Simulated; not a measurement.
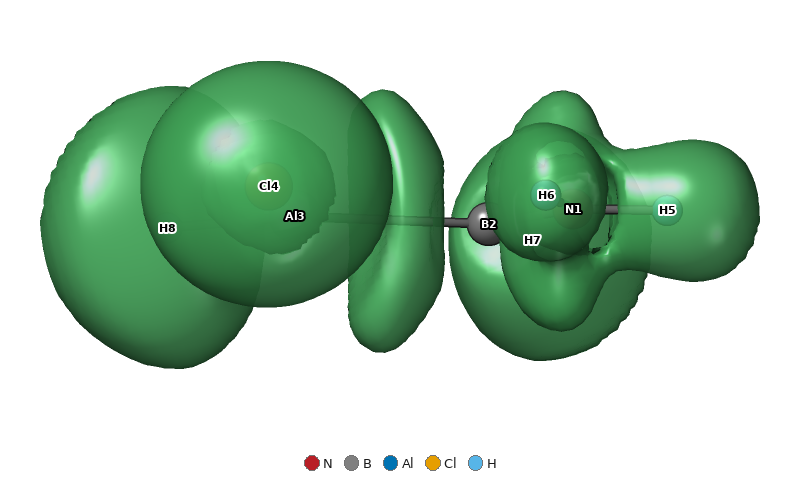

Figure. AlBClH₄N. Isosurface of the electron localisation function at 0.75 (green), seen from one side. Core shells and regions of very low density are left out.

The calculation used RKS PBE0-D4/6-31G* in the program.

| atom | x (Å) | y (Å) | z (Å) |
| --- | --- | --- | --- |
| N | -0.1380 | 1.3870 | 0.3150 |
| B | 0.7924 | 0.3854 | 0.0639 |
| Al | -0.0231 | -1.5378 | -0.3447 |
| Cl | -2.1634 | -1.5385 | -0.2814 |
| H | 0.1152 | 2.3447 | 0.5223 |
| H | -1.1381 | 1.2317 | 0.3083 |
| H | 1.9542 | 0.6900 | 0.0999 |
| H | 0.6009 | -2.9625 | -0.6832 |

What do the ELF domains correspond to?

The ELF exceeds this value in one region between bonded Al–B atoms (shared pairs), two regions around hydrogen nuclei, one region on Cl in which the atom's valence shell and bonds are merged and one joined region spread over several atoms (H, N), in which their bonds and any lone pairs are merged.

Values along some short contacts:
B–N (1.39 Å): the ELF peaks at about 0.90 between the atoms: a polar covalent bond. Al–B (2.13 Å): the ELF peaks at about 1 between the atoms: a shared electron pair.

Run time: the PBE0-D4/6-31G* relaxation behind this (8 atoms in its input) took 26 s on one thread of Intel Xeon Platinum 8488C (Sapphire Rapids), with a peak memory of 0.17 GiB. Command: `dft run input.yaml --threads 1 --pin off --max-ram 2048MiB --backend cpu --events-out ev --progress --plain --runs-dir out`. The host was shared with other jobs. The program was a development build.
